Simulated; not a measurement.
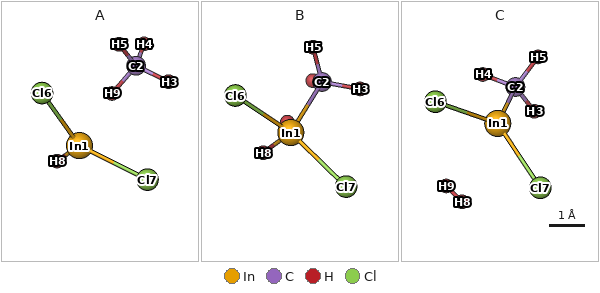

3 geometries from a converged minimum-energy path of CH5Cl2In, made up at the start of CH3Cl2In and H₂, shuffled. A ball-and-stick model, seen from a free direction.

Theory: RKS PBE-D4/def2-SVP. Run with 7 movable images; climbing image; force threshold 0.05 eV/Å; iteration limit 60; starting path through a guess of the saddle point.

Which frame is the top of the path?

B. In order along the path, whose images run from 0 to 8: C (image 0, 0.0 kJ/mol), B (image 3, +185.0 kJ/mol), A (image 6, −40.2 kJ/mol). Breaking: H8–H9 (0.77 → 1.12 at the top → 3.00 Å), In1–C2 (2.16 → 2.37 at the top → 3.07 Å). Forming: C2–H9 (3.46 → 1.53 at the top → 1.11 Å), In1–H8 (2.75 → 1.97 at the top → 1.72 Å).

Limits of the set-up: the start holds two separate molecules, 2.7 Å apart at their closest, whose relative position is a soft coordinate.

Wall times: PBE-D4/def2-SVP vibrational analysis, 69 s; PBE-D4/def2-SVP path search (9 atoms), 6.4 min. They ran on 2 threads of Arm Neoverse V1. This isn't a like-for-like benchmark. The hosts were shared, and the program was a development build.
